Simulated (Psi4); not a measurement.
**CHClGeNO (SMILES O=C=[N][GeH][Cl]): UBP86/cc-pVTZ (density fitting with def2-universal-jkfit, sweep point 2)**

Aim: the vertical ionisation energy of CHClGeNO at UBP86/cc-pVTZ (density fitting with def2-universal-jkfit, sweep point 2), from 2 runs. 

Program for the calculation: Psi4 1.11.

### Step 1. The structure to begin with

The species is CHClGeNO (6 atoms), meant as a doublet with charge 0. As SMILES, `O=C=[N][GeH][Cl]`. Geometry: relaxed at PBE0-D4/def2-TZVP. This is one conformer, not always the lowest.

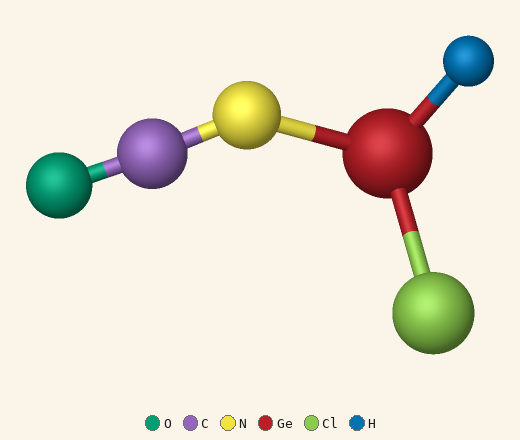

The structure, seen from a chosen angle (oxygen teal, carbon purple, nitrogen yellow, germanium red, chlorine green, hydrogen blue).

### Step 2. A single-point energy at UBP86/cc-pVTZ (density fitting with def2-universal-jkfit, sweep point 2)

calc.dat

```
memory 1600 MB

molecule {
  0 2
  O      0.024100    -1.617100    -2.245100
  C     -0.242900    -1.020000    -1.284700
  N     -0.575200    -0.454300    -0.273000
  Ge    -0.153300     1.067300     0.651100
  Cl     1.946900     0.976200     1.132800
  H     -0.957700     0.983900     1.972700
  symmetry c1
}

set {
  basis                cc-pVTZ
  reference            uks
  puream               true
  scf_type             df
  dft_radial_points    99
  dft_spherical_points 590
  maxiter              100
  df_basis_scf         def2-universal-jkfit
}

e = energy("bp86")
```

Started as:

```console
$ psi4 -n 1 calc.dat calc.out
```

calc.out:

```text
[...]
  Running in c1 symmetry.
[...]
  Nuclear repulsion =  387.020344748944240
[...]
  Multiplicity = 2
[...]
  Nalpha       = 36
  Nbeta        = 35
[...]
    Number of basis functions: 181
[...]
   @DF-UKS iter   1: -2704.67103898304958   -1.56678e+00   1.32803e-02 ADIIS/DIIS
[...]
   @DF-UKS iter  12: -2706.35892880894880   -1.13207e-07   5.88995e-07 DIIS
[...]
   @S^2 Observed:                7.516727099E-01
[...]
    Orbital Energies [Eh]
    ---------------------
    Alpha Occupied:
       1A   -397.252983     2A   -100.765237     3A    -49.254812
       4A    -43.868059     5A    -43.867330     6A    -43.866488
       7A    -18.833417     8A    -14.039072     9A    -10.037197
      10A     -9.199592    11A     -7.022124    12A     -7.015792
      13A     -7.014852    14A     -6.032844    15A     -4.249607
      16A     -4.248279    17A     -4.245215    18A     -1.159425
      19A     -1.157285    20A     -1.155384    21A     -1.154265
      22A     -1.153436    23A     -1.038897    24A     -0.873232
      25A     -0.762925    26A     -0.569150    27A     -0.469464
      28A     -0.437705    29A     -0.432995    30A     -0.421288
      31A     -0.366703    32A     -0.323878    33A     -0.308422
      34A     -0.297620    35A     -0.283918    36A     -0.216952
[...]
  @DF-UKS Final Energy: -2706.35892880894880
   => Energetics <=
    Nuclear Repulsion Energy =            387.0203447489442397
    One-Electron Energy =               -4529.3824135783979727
    Two-Electron Energy =                1564.8710289254599957
    DFT Exchange-Correlation Energy =    -128.8678889049548673
    Empirical Dispersion Energy =           0.0000000000000000
    VV10 Nonlocal Energy =                  0.0000000000000000
    Total Energy =                      -2706.3589288089488036
  UHF NO Occupations:
  HONO-2 :   34  A 1.9998848
  HONO-1 :   35  A 1.9994549
[...]
 Multipole Moments:
 ------------------------------------------------------------------------------------
     Multipole            Electronic (a.u.)      Nuclear  (a.u.)        Total (a.u.)
 ------------------------------------------------------------------------------------
 L = 1.  Multiply by 2.5417464519 to convert [e a0] to [Debye]
 Dipole X            :         -2.0314552            1.5411181           -0.4903371
 Dipole Y            :          6.2103492           -5.7010329            0.5093163
 Dipole Z            :          3.4998369           -3.1724372            0.3273997
 Magnitude           :                                                    0.7791175
[...]
```

Run time: 58 s. Hardware: 1 thread of Intel Xeon at 2.60GHz (Ice Lake), shared host; peak memory 1.4 GiB.

### Step 3. The singlet cation

calc.in

```
memory 1.6 GB

molecule geom {
  1 1
  O      0.024100    -1.617100    -2.245100
  C     -0.242900    -1.020000    -1.284700
  N     -0.575200    -0.454300    -0.273000
  Ge    -0.153300     1.067300     0.651100
  Cl     1.946900     0.976200     1.132800
  H     -0.957700     0.983900     1.972700
  symmetry c1
}

set {
  basis                cc-pVTZ
  puream               true
  scf_type             df
  dft_radial_points    99
  dft_spherical_points 590
  df_basis_scf         def2-universal-jkfit
}

energy('bp86')
```

Started as:

```console
$ psi4 -n 1 calc.in calc.out
```

calc.out:

```text
[...]
  Running in c1 symmetry.
[...]
  Nuclear repulsion =  387.020344748944240
[...]
  Multiplicity = 1
[...]
  Nalpha       = 35
  Nbeta        = 35
[...]
    Number of basis functions: 181
[...]
   @DF-RKS iter   1: -2704.27467379259815   -1.17042e+00   1.33243e-02 DIIS/ADIIS
[...]
   @DF-RKS iter  13: -2706.03393876625842   -5.13983e-08   4.04043e-07 DIIS
[...]
    Orbital Energies [Eh]
    ---------------------
    Doubly Occupied:
       1A   -397.512053     2A   -100.994799     3A    -49.512542
       4A    -44.126891     5A    -44.124572     6A    -44.123681
       7A    -19.046329     8A    -14.268359     9A    -10.249830
      10A     -9.426109    11A     -7.250031    12A     -7.242590
      13A     -7.240230    14A     -6.289911    15A     -4.509604
      16A     -4.503516    17A     -4.500562    18A     -1.415039
      19A     -1.414409    20A     -1.412261    21A     -1.408300
      22A     -1.407530    23A     -1.240503    24A     -1.093516
      25A     -0.978273    26A     -0.792984    27A     -0.666764
      28A     -0.646595    29A     -0.635253    30A     -0.632474
      31A     -0.582176    32A     -0.533663    33A     -0.516351
      34A     -0.505828    35A     -0.490880
[...]
  @DF-RKS Final Energy: -2706.03393876625842
   => Energetics <=
    Nuclear Repulsion Energy =            387.0203447489442397
    One-Electron Energy =               -4512.8709873264770067
    Two-Electron Energy =                1548.3323626558387787
    DFT Exchange-Correlation Energy =    -128.5156588445638022
    Empirical Dispersion Energy =           0.0000000000000000
    VV10 Nonlocal Energy =                  0.0000000000000000
    Total Energy =                      -2706.0339387662584159
[...]
 Multipole Moments:
 ------------------------------------------------------------------------------------
     Multipole            Electronic (a.u.)      Nuclear  (a.u.)        Total (a.u.)
 ------------------------------------------------------------------------------------
 L = 1.  Multiply by 2.5417464519 to convert [e a0] to [Debye]
 Dipole X            :         -2.2387356            1.5411181           -0.6976176
 Dipole Y            :          6.4017429           -5.7010329            0.7007100
 Dipole Z            :          3.5033171           -3.1724372            0.3308799
 Magnitude           :                                                    1.0426631
[...]
```

Wall time 42 s (1 thread of Intel Xeon at 2.60GHz (Ice Lake), shared host); peak memory 1.4 GiB.

### Step 4. Summary of results

At UBP86/cc-pVTZ (density fitting with def2-universal-jkfit, sweep point 2):

| quantity | value |
| --- | --- |
| doublet CHClGeNO: total energy | -2706.35893 Eh |
| doublet CHClGeNO: dipole moment | 1.98 D |
| doublet CHClGeNO: HOMO energy (highest over α and β) | -5.90 eV |
| doublet CHClGeNO: LUMO energy (lowest over α and β) | -4.84 eV |
| doublet CHClGeNO: ⟨S²⟩ | 0.752 |
| singlet cation: total energy | -2706.03394 Eh |
| singlet cation: HOMO energy | -13.36 eV |
| singlet cation: LUMO energy | -11.72 eV |
| singlet cation: HOMO–LUMO gap | 1.63 eV |
| vertical ionisation energy (to the singlet cation) | 8.843 eV |

The vertical ionisation energy comes to 8.84 eV (853 kJ/mol). Only the singlet of the ionised species was computed; a triplet could lie lower.
